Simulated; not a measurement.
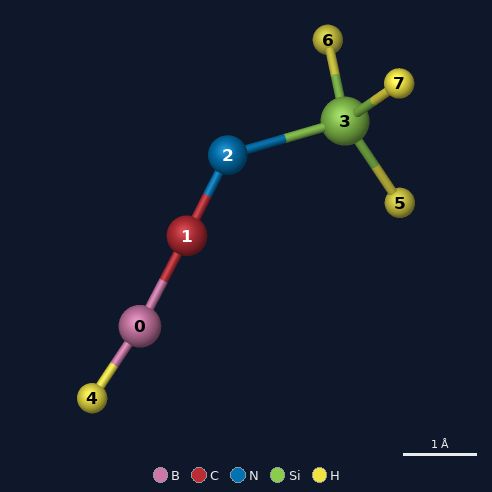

The picture shows the input geometry. Atoms are numbered from 0, in the order of the input.

The calculation was set up as follows.

```yaml
crystal:
  periodic: [false, false, false]
  atoms:
    - {symbol: B, position_ang: [-0.002167, 2.416666, -0.678330]}
    - {symbol: C, position_ang: [-0.120126, 1.015771, -0.726181]}
    - {symbol: N, position_ang: [-0.228777, -0.225618, -0.783736]}
    - {symbol: Si, position_ang: [0.029792, -1.434072, 0.507956]}
    - {symbol: H, position_ang: [0.060153, 3.601351, -0.776410]}
    - {symbol: H, position_ang: [0.432436, -0.835223, 1.831054]}
    - {symbol: H, position_ang: [-1.265684, -2.180885, 0.631865]}
    - {symbol: H, position_ang: [1.094374, -2.357993, -0.006219]}
basis:
  gaussian: {orbitals: def2-TZVP}
hamiltonian: {xc: pbe0, dispersion: d4}
relax: {f_tol: 0.005, max_steps: 200}
```

Command:

```sh
dft run in.yaml --threads 2 --pin off --events-out ev --progress --plain --max-ram 4352MiB
```

What the program printed (its end):

```
mean field -11136.84826894 eV, -409.2716250567 hartree, gradient 1.7e-5 eV, S^2 0.000000; 3 other end points of the search recorded, 0 dependent functions left out
the calculation of the forces begins
reference -11136.84830421 eV, -409.2716263527 hartree; 18, 18 occupied and 136, 136 virtual orbitals, 948 factors
Total energy: -11136.97729183 eV, -409.2763665604 hartree
Atom 0 at    -0.003282     2.360075    -0.666679 Å, force     0.000326    -0.000266    -0.000549 eV/Å
Atom 1 at    -0.124535     0.979255    -0.732292 Å, force    -0.000154     0.000727     0.000862 eV/Å
Atom 2 at    -0.236415    -0.241197    -0.807395 Å, force     0.000072    -0.001072    -0.000243 eV/Å
Atom 3 at     0.026614    -1.404954     0.488174 Å, force     0.000077     0.000366     0.000263 eV/Å
Atom 4 at     0.075068     3.526316    -0.700737 Å, force    -0.000167     0.000068     0.000123 eV/Å
Atom 5 at     0.420881    -0.755372     1.766229 Å, force    -0.000048    -0.000110    -0.000117 eV/Å
Atom 6 at    -1.248515    -2.144366     0.642500 Å, force    -0.000150     0.000121    -0.000113 eV/Å
Atom 7 at     1.090184    -2.319760     0.010199 Å, force     0.000043     0.000167    -0.000226 eV/Å
Dipole moment:     0.049647    -0.038448     0.194342 e Å
```

Cost: the PBE0-D4/def2-TZVP run behind this (8 atoms in its input) needed 32 s (wall time) on 2 threads of Arm Neoverse V1. The host was shared, so the time is rough. The program was a development build.
